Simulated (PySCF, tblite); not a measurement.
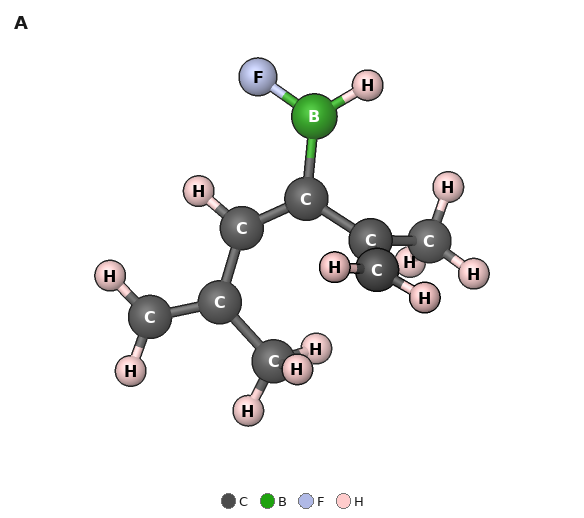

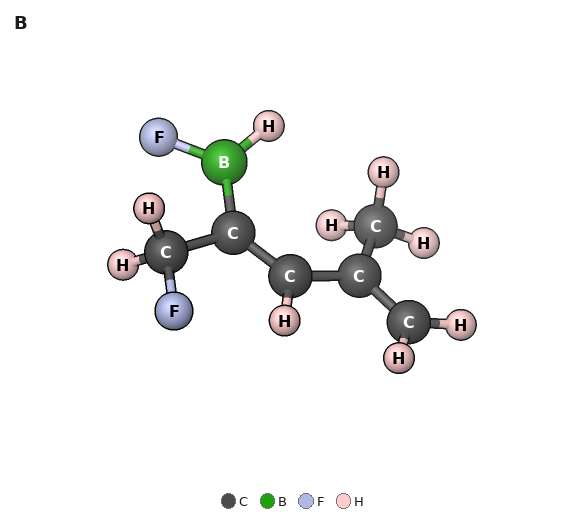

Two related species, optimised with GFN2-xTB; properties computed with PySCF 2.14.0. Both: charge 0, singlet.

Question: Identify both.

Answer: A is C8H12BF (C=C(C)/C=C(/BF)C(=C)C), B is C6H9BF2 (C=C(C)/C=C(\BF)CF).

Compare them. With PBE0/pcSseg-1: dipole moment (D), HOMO–LUMO gap (eV), HOMO energy (Kohn–Sham orbital) (eV), shielding of B (ppm), Hirshfeld charge of B (e), IAO charge of B (e). With GFN2-xTB: mean B–C length (Å), mean B–F length (Å), mean B–H length (Å).

```csv
quantity,A,B
dipole moment (D),2.01,1.77
HOMO–LUMO gap (eV),4.95,4.94
HOMO energy (Kohn–Sham orbital) (eV),−6.88,−7.03
shielding of B (ppm),55.0,54.8
Hirshfeld charge of B (e),0.21,0.21
IAO charge of B (e),0.37,0.36
mean B–C length (Å),1.552,1.550
mean B–F length (Å),1.324,1.326
mean B–H length (Å),1.175,1.170
```

Each is one conformer, and GFN2-xTB frequency runs at these geometries show minima.

The geometry is semi-empirical. Around B such bond lengths and angles can be off by a tenth of an ångström or more and by several degrees, and values that hang on the shape move with them.

Wall times with 18 to 22 atoms in the input: PBE0/pcSseg-1 NMR shielding in PySCF (2 runs), 2 to 3.2 min each. They ran on one thread of Intel Xeon at 2.5 GHz. Each time covers all that its run computed. The hosts were shared with other jobs.
